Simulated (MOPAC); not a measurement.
**PM7 on Ga2AsN: a test of settings**

Aim: start from a run with usual settings and see what each changed setting does to the results.

Program: MOPAC 23.2.5. Level of theory: PM7, atoms fixed, no spin polarisation. These are calculated values, not measurements.

### Step 1. The system as given

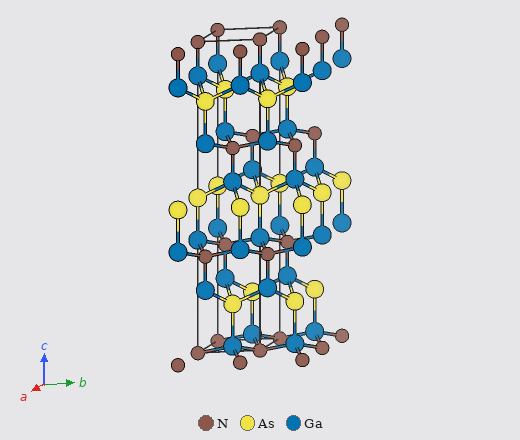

Start, viewed slightly off an axis; nitrogen brown, arsenic yellow, gallium blue. 2×2×1 cells are drawn. Atoms on the faces are drawn again on the opposite ones. The cell drawn here is the conventional one.

Coordinates:

```cif
data_structure
_symmetry_space_group_name_H-M 'R3m:H'
_symmetry_Int_Tables_number 160
_cell_length_a 3.5929
_cell_length_b 3.5929
_cell_length_c 17.9498
_cell_angle_alpha 90.000
_cell_angle_beta 90.000
_cell_angle_gamma 120.000
_cell_volume 200.66
loop_
_atom_site_label
_atom_site_type_symbol
_atom_site_symmetry_multiplicity
_atom_site_Wyckoff_symbol
_atom_site_fract_x
_atom_site_fract_y
_atom_site_fract_z
_atom_site_occupancy
N1 N 3 a 0.66667 0.33333 0.33247 1
As1 As 3 a 0.33333 0.66667 0.16472 1
Ga1 Ga 3 a 0.33333 0.66667 0.02883 1
Ga2 Ga 3 a 0.66667 0.33333 0.22398 1
```

The structure type (ordered alloy on zincblende lattice) is imposed and need not be the compound's stable one.

### Step 2. The reference run

The gap of PM6 and PM7 is a difference of Hartree-Fock-like orbital energies, with no screening; it often comes out too large, and it hangs on the parameters.

File run.mop:

```
PM7 1SCF GRADIENTS AUX(PRECISION=6) THREADS=1
crystal as a cluster of 3x3x1 conventional cells

N 1.796427 1 1.037168 1 -11.951141 1
As 1.796427 1 1.037168 1 -2.956617 1
Ga 1.796427 1 1.037168 1 -0.517576 1
Ga 1.796427 1 1.037168 1 -10.003613 1
N 0.000000 1 4.148671 1 -11.951141 1
As 0.000000 1 4.148671 1 -2.956617 1
Ga -0.000000 1 4.148671 1 -0.517576 1
Ga 0.000000 1 4.148671 1 -10.003613 1
N 0.000000 1 2.074336 1 -5.967860 1
As 0.000000 1 2.074336 1 -14.923180 1
Ga 0.000000 1 2.074336 1 -12.484139 1
Ga 0.000000 1 2.074336 1 -4.020331 1
N 0.000000 1 -0.000000 1 -17.934423 1
As 0.000000 1 -0.000000 1 -8.939898 1
Ga 0.000000 1 -0.000000 1 -6.500857 1
Ga 0.000000 1 -0.000000 1 -15.986895 1
N -1.796427 1 7.260175 1 -11.951141 1
As -1.796427 1 7.260175 1 -2.956617 1
Ga -1.796427 1 7.260175 1 -0.517576 1
Ga -1.796427 1 7.260175 1 -10.003613 1
N -1.796427 1 5.185839 1 -5.967860 1
As -1.796427 1 5.185839 1 -14.923180 1
Ga -1.796427 1 5.185839 1 -12.484139 1
Ga -1.796427 1 5.185839 1 -4.020331 1
N -1.796427 1 3.111503 1 -17.934423 1
As -1.796427 1 3.111503 1 -8.939898 1
Ga -1.796427 1 3.111503 1 -6.500857 1
Ga -1.796427 1 3.111503 1 -15.986895 1
N -3.592855 1 8.297343 1 -5.967860 1
As -3.592855 1 8.297343 1 -14.923180 1
Ga -3.592855 1 8.297343 1 -12.484139 1
Ga -3.592855 1 8.297343 1 -4.020331 1
N -3.592855 1 6.223007 1 -17.934423 1
As -3.592855 1 6.223007 1 -8.939898 1
Ga 7.185709 1 6.223007 1 -6.500857 1
Ga -3.592855 1 6.223007 1 -15.986895 1
N 5.389282 1 1.037168 1 -11.951141 1
As 5.389282 1 1.037168 1 -2.956617 1
Ga 5.389282 1 1.037168 1 -0.517576 1
Ga 5.389282 1 1.037168 1 -10.003613 1
N 3.592855 1 4.148671 1 -11.951141 1
As 3.592855 1 4.148671 1 -2.956617 1
Ga 3.592855 1 4.148671 1 -0.517576 1
Ga 3.592855 1 4.148671 1 -10.003613 1
N 3.592855 1 2.074336 1 -5.967860 1
As 3.592855 1 2.074336 1 -14.923180 1
Ga 3.592855 1 2.074336 1 -12.484139 1
Ga 3.592855 1 2.074336 1 -4.020331 1
N 3.592855 1 -0.000000 1 -17.934423 1
As 3.592855 1 -0.000000 1 -8.939898 1
Ga 3.592855 1 -0.000000 1 -6.500857 1
Ga 3.592855 1 -0.000000 1 -15.986895 1
N 1.796427 1 7.260175 1 -11.951141 1
As 1.796427 1 7.260175 1 -2.956617 1
Ga 1.796427 1 7.260175 1 -0.517576 1
Ga 1.796427 1 7.260175 1 -10.003613 1
N 1.796427 1 5.185839 1 -5.967860 1
As 1.796427 1 5.185839 1 -14.923180 1
Ga 1.796427 1 5.185839 1 -12.484139 1
Ga 1.796427 1 5.185839 1 -4.020331 1
N 1.796427 1 3.111503 1 -17.934423 1
As 1.796427 1 3.111503 1 -8.939898 1
Ga 1.796427 1 3.111503 1 -6.500857 1
Ga 1.796427 1 3.111503 1 -15.986895 1
N 0.000000 1 8.297343 1 -5.967860 1
As -0.000000 1 8.297343 1 -14.923180 1
Ga 0.000000 1 8.297343 1 -12.484139 1
Ga 0.000000 1 8.297343 1 -4.020331 1
N 0.000000 1 6.223007 1 -17.934423 1
As 0.000000 1 6.223007 1 -8.939898 1
Ga 0.000000 1 6.223007 1 -6.500857 1
Ga 0.000000 1 6.223007 1 -15.986895 1
N 8.982137 1 1.037168 1 -11.951141 1
As 8.982137 1 1.037168 1 -2.956617 1
Ga 8.982137 1 1.037168 1 -0.517576 1
Ga 8.982137 1 1.037168 1 -10.003613 1
N 7.185709 1 4.148671 1 -11.951141 1
As 7.185709 1 4.148671 1 -2.956617 1
Ga 7.185709 1 4.148671 1 -0.517576 1
Ga 7.185709 1 4.148671 1 -10.003613 1
N 7.185709 1 2.074336 1 -5.967860 1
As 7.185709 1 2.074336 1 -14.923180 1
Ga 7.185709 1 2.074336 1 -12.484139 1
Ga 7.185709 1 2.074336 1 -4.020331 1
N 7.185709 1 -0.000000 1 -17.934423 1
As 7.185709 1 -0.000000 1 -8.939898 1
Ga 7.185709 1 -0.000000 1 -6.500857 1
Ga 7.185709 1 -0.000000 1 -15.986895 1
N 5.389282 1 7.260175 1 -11.951141 1
As 5.389282 1 7.260175 1 -2.956617 1
Ga 5.389282 1 7.260175 1 -0.517576 1
Ga 5.389282 1 7.260175 1 -10.003613 1
N 5.389282 1 5.185839 1 -5.967860 1
As 5.389282 1 5.185839 1 -14.923180 1
Ga 5.389282 1 5.185839 1 -12.484139 1
Ga 5.389282 1 5.185839 1 -4.020331 1
N 5.389282 1 3.111503 1 -17.934423 1
As 5.389282 1 3.111503 1 -8.939898 1
Ga 5.389282 1 3.111503 1 -6.500857 1
Ga 5.389282 1 3.111503 1 -15.986895 1
N 3.592855 1 8.297343 1 -5.967860 1
As 3.592855 1 8.297343 1 -14.923180 1
Ga 3.592855 1 8.297343 1 -12.484139 1
Ga 3.592855 1 8.297343 1 -4.020331 1
N 3.592855 1 6.223007 1 -17.934423 1
As 3.592855 1 6.223007 1 -8.939898 1
Ga 3.592855 1 6.223007 1 -6.500857 1
Ga 3.592855 1 6.223007 1 -15.986895 1
Tv -5.389282 1 9.334510 1 -0.000000 1
Tv 10.778564 1 0.000000 1 0.000000 1
Tv 0.000000 1 -0.000000 1 -17.949845 1
```

Launch:

```
mopac run.mop
```

The log of the run (excerpt; [...] marks lines left out):

```text
[...]
           Empirical Formula: N27 As27 Ga54  =   108 atoms
[...]
     SCF FIELD WAS ACHIEVED
[...]
                                                       MOPAC v23.2.5 Linux
          FINAL HEAT OF FORMATION =       -124.75271 KCAL/MOL =    -521.96534 KJ/MOL
          H.o.F. per unit cell    =         -4.62047 KCAL, for 27 unit cells, unit cell = N1 As1 Ga2
          GRADIENT NORM           =        278.88292          =       26.83552 PER ATOM
          IONIZATION POTENTIAL    =          6.723097 EV
          HOMO LUMO ENERGIES (EV) =         -6.723 -4.091
          NO. OF FILLED LEVELS    =        216
          MOLECULAR WEIGHT        =       6166.7541         POINT GROUP:  C1
          VOLUME OF UNIT CELL     =       1805.981 CUBIC ANGSTROMS
          DENSITY                 =          5.670 GRAMS/CC
                              A   =         10.779 ANGSTROMS
                              B   =         10.779 ANGSTROMS
                              C   =         17.950 ANGSTROMS
[...]
                             CARTESIAN COORDINATES
   1    N        1.796427000     1.037168000   -11.951141000
   2   As        1.796427000     1.037168000    -2.956617000
   3   Ga        1.796427000     1.037168000    -0.517576000
   4   Ga        1.796427000     1.037168000   -10.003613000
   5    N        0.000000000     4.148671000   -11.951141000
   6   As        0.000000000     4.148671000    -2.956617000
   7   Ga       -0.000000000     4.148671000    -0.517576000
   8   Ga        0.000000000     4.148671000   -10.003613000
   9    N        0.000000000     2.074336000    -5.967860000
  10   As        0.000000000     2.074336000   -14.923180000
  11   Ga        0.000000000     2.074336000   -12.484139000
  12   Ga        0.000000000     2.074336000    -4.020331000
  13    N        0.000000000    -0.000000000   -17.934423000
[...]
              NET ATOMIC CHARGES AND DIPOLE CONTRIBUTIONS
  ATOM NO.   TYPE          CHARGE      No. of ELECS.   s-Pop       p-Pop       d-Pop
    1          N          -0.774001        5.7740     1.75503     4.01898
    2         As           0.090619        4.9094     1.43049     3.26538     0.21351
    3         Ga           0.661151        2.3388     1.04755     1.29130
    4         Ga           0.022306        2.9777     0.96966     2.00803
    5          N          -0.773815        5.7738     1.75503     4.01878
    6         As           0.090922        4.9091     1.43065     3.26503     0.21340
    7         Ga           0.661108        2.3389     1.04756     1.29133
    8         Ga           0.022143        2.9779     0.96965     2.00821
    9          N          -0.773834        5.7738     1.75503     4.01880
   10         As           0.090891        4.9091     1.43066     3.26505     0.21340
   11         Ga           0.661054        2.3389     1.04757     1.29138
   12         Ga           0.022631        2.9774     0.96967     2.00770
[...]
 * JOB ENDED NORMALLY *
[...]
```

Wall time 12 s (1 thread of Intel Xeon Platinum 8488C (Sapphire Rapids), shared host); peak memory 0.075 GiB.

Gap 2.63 eV. The 108 atoms of the cluster fold only a few k-points onto the zone centre, so gap and energy may not be converged in the cluster's size.

### Step 3. Change: CUTOFP = 40

Edit run.mop of step 2 so:

```diff
@@ -1,2 +1,2 @@
-PM7 1SCF GRADIENTS AUX(PRECISION=6) THREADS=1
+PM7 1SCF CUTOFP=40 GRADIENTS AUX(PRECISION=6) THREADS=1
 crystal as a cluster of 3x3x1 conventional cells
```

Launch:

```
mopac run.mop
```

The log of the run:

```text
[... start of the log left out ...]
   100        Ga          5.3893      3.1115    -15.9869
   101         N          3.5929      8.2973     -5.9679
   102        As          3.5929      8.2973    -14.9232
   103        Ga          3.5929      8.2973    -12.4841
   104        Ga          3.5929      8.2973     -4.0203
   105         N          3.5929      6.2230    -17.9344
   106        As          3.5929      6.2230     -8.9399
   107        Ga          3.5929      6.2230     -6.5009
   108        Ga          3.5929      6.2230    -15.9869

 General Reference for PM7:
 "Optimization of Parameters for Semiempirical Methods VI: More Modifications to the
 NDDO Approximations and Re-optimization of Parameters", J. J. P. Stewart, J. Mol. Mod., 1:32, 19 (2013)

           Empirical Formula: N27 As27 Ga54  =   108 atoms

          Excessive size of lattice vector summation
          To avoid this problem, pack atoms more tightly in the central unit cell (try MAKPOL)
          To over-ride this safety check, add keyword 'GEO-OK'

 ******************************************************************************
 *                                                                            *
 *     Error and normal termination messages reported in this calculation     *
 *                                                                            *
 * Excessive size of lattice vector summation                                 *
 * JOB ENDED NORMALLY                                                         *
 *                                                                            *
 ******************************************************************************

 TOTAL JOB TIME:             0.01 SECONDS

 == MOPAC DONE ==
```

It took 0.05 s on 1 thread of Intel Xeon Platinum 8488C (Sapphire Rapids), shared host; peak memory 0.012 GiB.

The program refused the job: «Excessive size of lattice vector summation».

### Step 4. Change: method = RM1

Edit run.mop of step 3 so:

```diff
@@ -1,2 +1,2 @@
-PM7 1SCF CUTOFP=40 GRADIENTS AUX(PRECISION=6) THREADS=1
+RM1 1SCF GRADIENTS AUX(PRECISION=6) THREADS=1
 crystal as a cluster of 3x3x1 conventional cells
```

Launch:

```
mopac run.mop
```

The log of the run:

```text
[... start of the log left out ...]
   101         N          3.5929      8.2973     -5.9679
   102        As          3.5929      8.2973    -14.9232
   103        Ga          3.5929      8.2973    -12.4841
   104        Ga          3.5929      8.2973     -4.0203
   105         N          3.5929      6.2230    -17.9344
   106        As          3.5929      6.2230     -8.9399
   107        Ga          3.5929      6.2230     -6.5009
   108        Ga          3.5929      6.2230    -15.9869

  N: (RM1): G.B. ROCHA, R.O. FREIRE, A.M.SIMAS, J.J.P. STEWART, J. COMP. CHEM. 27, 1101 (2006)
 DATA ARE NOT AVAILABLE FOR ELEMENT NO. 31
 DATA ARE NOT AVAILABLE FOR ELEMENT NO. 33

          SOME ELEMENTS HAVE BEEN SPECIFIED FOR WHICH
          NO PARAMETERS ARE AVAILABLE.  CALCULATION STOPPED.

          Parameters for some elements are missing

           Empirical Formula: N27 As27 Ga54  =   108 atoms

 ******************************************************************************
 *                                                                            *
 *     Error and normal termination messages reported in this calculation     *
 *                                                                            *
 * Parameters for some elements are missing                                   *
 * JOB ENDED NORMALLY                                                         *
 *                                                                            *
 ******************************************************************************

 TOTAL JOB TIME:             0.01 SECONDS

 == MOPAC DONE ==
```

Run time: 0.06 s. Hardware: 1 thread of Intel Xeon Platinum 8488C (Sapphire Rapids), shared host; peak memory 0.012 GiB.

The program refused the job: «Parameters for some elements are missing».

### Step 5. Change: method = MNDOD

Edit run.mop of step 4 so:

```diff
@@ -1,2 +1,2 @@
-RM1 1SCF GRADIENTS AUX(PRECISION=6) THREADS=1
+MNDOD 1SCF GRADIENTS AUX(PRECISION=6) THREADS=1
 crystal as a cluster of 3x3x1 conventional cells
```

Launch:

```
mopac run.mop
```

The log of the run:

```text
[... start of the log left out ...]
   101         N          3.5929      8.2973     -5.9679
   102        As          3.5929      8.2973    -14.9232
   103        Ga          3.5929      8.2973    -12.4841
   104        Ga          3.5929      8.2973     -4.0203
   105         N          3.5929      6.2230    -17.9344
   106        As          3.5929      6.2230     -8.9399
   107        Ga          3.5929      6.2230     -6.5009
   108        Ga          3.5929      6.2230    -15.9869

  N: (MNDO): M.J.S. DEWAR, W. THIEL, J. AM. CHEM. SOC., 99, 4899, (1977)
 DATA ARE NOT AVAILABLE FOR ELEMENT NO. 31
 DATA ARE NOT AVAILABLE FOR ELEMENT NO. 33

          SOME ELEMENTS HAVE BEEN SPECIFIED FOR WHICH
          NO PARAMETERS ARE AVAILABLE.  CALCULATION STOPPED.

          Parameters for some elements are missing

           Empirical Formula: N27 As27 Ga54  =   108 atoms

 ******************************************************************************
 *                                                                            *
 *     Error and normal termination messages reported in this calculation     *
 *                                                                            *
 * Parameters for some elements are missing                                   *
 * JOB ENDED NORMALLY                                                         *
 *                                                                            *
 ******************************************************************************

 TOTAL JOB TIME:             0.00 SECONDS

 == MOPAC DONE ==
```

It took 0.05 s on 1 thread of Intel Xeon Platinum 8488C (Sapphire Rapids), shared host; peak memory 0.012 GiB.

The program refused the job: «Parameters for some elements are missing».

### Step 6. Change: CUTOFP = 10

Edit run.mop of step 5 so:

```diff
@@ -1,2 +1,2 @@
-MNDOD 1SCF GRADIENTS AUX(PRECISION=6) THREADS=1
+PM7 1SCF CUTOFP=10 GRADIENTS AUX(PRECISION=6) THREADS=1
 crystal as a cluster of 3x3x1 conventional cells
```

Launch:

```
mopac run.mop
```

The log of the run:

```text
be used
 *  1SCF       - DO 1 SCF AND THEN STOP
 *  THREADS=1  - MULTI-THREADING NOT USED
 *  T=         - A TIME OF 172800.0 SECONDS REQUESTED
 *  DUMP=N     - RESTART FILE WRITTEN EVERY 7200.0 SECONDS REQUESTED
 *  CUTOFP=    - CUTOFF FOR POLYMER ELECTROSTATICS = 10.00A
 *  AUX        - OUTPUT AUXILIARY INFORMATION
 *  GRADIENTS  - ALL GRADIENTS TO BE PRINTED
 *******************************************************************************
PM7 1SCF CUTOFP=10 GRADIENTS AUX(PRECISION=6) THREADS=1
 crystal as a cluster of 3x3x1 conventional cells

   ATOM   CHEMICAL          X               Y               Z
  NUMBER   SYMBOL      (ANGSTROMS)     (ANGSTROMS)     (ANGSTROMS)

     1       N          1.79642700  *   1.03716800  * -11.95114100  *
     2      As          1.79642700  *   1.03716800  *  -2.95661700  *
     3      Ga          1.79642700  *   1.03716800  *  -0.51757600  *
[... 107 lines of this table left out ...]
   111      Tv          0.00000000  *  -0.00000000  * -17.94984500  *

                   THE SYSTEM IS A SOLID

                UNIT CELL TRANSLATION VECTORS

              X                Y              Z
    T1 =    -5.3892820      9.3345100     -0.0000000
    T2 =    10.7785640      0.0000000      0.0000000
    T3 =     0.0000000     -0.0000000    -17.9498450

          CARTESIAN COORDINATES

    NO.       ATOM           X           Y           Z

     1         N          1.7964      1.0372    -11.9511
     2        As          1.7964      1.0372     -2.9566
     3        Ga          1.7964      1.0372     -0.5176
[... 104 lines of this table left out ...]
   108        Ga          3.5929      6.2230    -15.9869

 General Reference for PM7:
 "Optimization of Parameters for Semiempirical Methods VI: More Modifications to the
 NDDO Approximations and Re-optimization of Parameters", J. J. P. Stewart, J. Mol. Mod., 1:32, 19 (2013)

           Empirical Formula: N27 As27 Ga54  =   108 atoms

      RHF CALCULATION, NO. OF DOUBLY OCCUPIED LEVELS = 216

                   THE SYSTEM IS A SOLID

                UNIT CELL TRANSLATION VECTORS

              X                Y              Z
    T1 =    -5.3892820      9.3345100     -0.0000000
    T2 =    10.7785640      0.0000000      0.0000000
    T3 =     0.0000000     -0.0000000    -17.9498450

 -------------------------------------------------------------------------------
 PM7 1SCF CUTOFP=10 GRADIENTS AUX(PRECISION=6) THREADS=1
 crystal as a cluster of 3x3x1 conventional cells

     1SCF WAS SPECIFIED, SO BFGS WAS NOT USED
     SCF FIELD WAS ACHIEVED

                              PM7 CALCULATION
                                                       MOPAC v23.2.5 Linux

          FINAL HEAT OF FORMATION =       -155.96824 KCAL/MOL =    -652.57112 KJ/MOL
          H.o.F. per unit cell    =         -5.77660 KCAL, for 27 unit cells, unit cell = N1 As1 Ga2

[... 4 lines left out ...]
          MOLECULAR WEIGHT        =       6166.7541         POINT GROUP:  C1
[... 35 lines left out ...]
       FINAL  POINT  AND  DERIVATIVES
[... 149 lines left out ...]
                             CARTESIAN COORDINATES

   1    N        1.796427000     1.037168000   -11.951141000
   2   As        1.796427000     1.037168000    -2.956617000
   3   Ga        1.796427000     1.037168000    -0.517576000
[... 104 lines of this table left out ...]
 108   Ga        3.592855000     6.223007000   -15.986895000

           Empirical Formula: N27 As27 Ga54  =   108 atoms

                  EIGENVALUES
 -35.79603 -35.79603 -34.47020 -31.67735 -31.67722 -31.67658 -31.67637 -31.67591
 -31.67580 -31.61033 -31.60940 -31.60896 -31.60857 -31.60831 -31.60739 -31.44802
 -31.44755 -31.44716 -31.44662 -31.44651 -31.44613 -29.30564 -29.30561 -29.30559
[... 67 lines of this table left out ...]
   5.89236   5.93180   5.93325   5.93347   5.93396   5.93449   5.93524

              NET ATOMIC CHARGES AND DIPOLE CONTRIBUTIONS

  ATOM NO.   TYPE          CHARGE      No. of ELECS.   s-Pop       p-Pop       d-Pop
    1          N          -0.795147        5.7951     1.75686     4.03828
    2         As           0.181662        4.8183     1.41589     3.20701     0.19544
    3         Ga           0.671038        2.3290     1.04668     1.28228
[... 104 lines of this table left out ...]
  108         Ga          -0.058006        3.0580     0.97175     2.08625

          ATOMIC ORBITAL ELECTRON POPULATIONS

     Atom    s        px        py        pz      x^2-y^2     xz        z^2       yz        xy
    1  N   1.75686   1.34149   1.34135   1.35545
    2 As   1.41589   1.06495   1.06492   1.07714   0.06013   0.02051   0.03405   0.02050   0.06025
    3 Ga   1.04668   0.42786   0.42796   0.42645
[... 104 lines of this table left out ...]
  108 Ga   0.97175   0.74752   0.74779   0.59094

 **********************
 *                    *
 * JOB ENDED NORMALLY *
 *                    *
 **********************

 TOTAL JOB TIME:             5.77 SECONDS

 == MOPAC DONE ==
```

It took 6 s on 1 thread of Intel Xeon Platinum 8488C (Sapphire Rapids), shared host; peak memory 0.072 GiB.

Against the reference run the gap moves by +0.12 eV and the energy by -12.5 meV/atom.

[end of part 1 of 2]
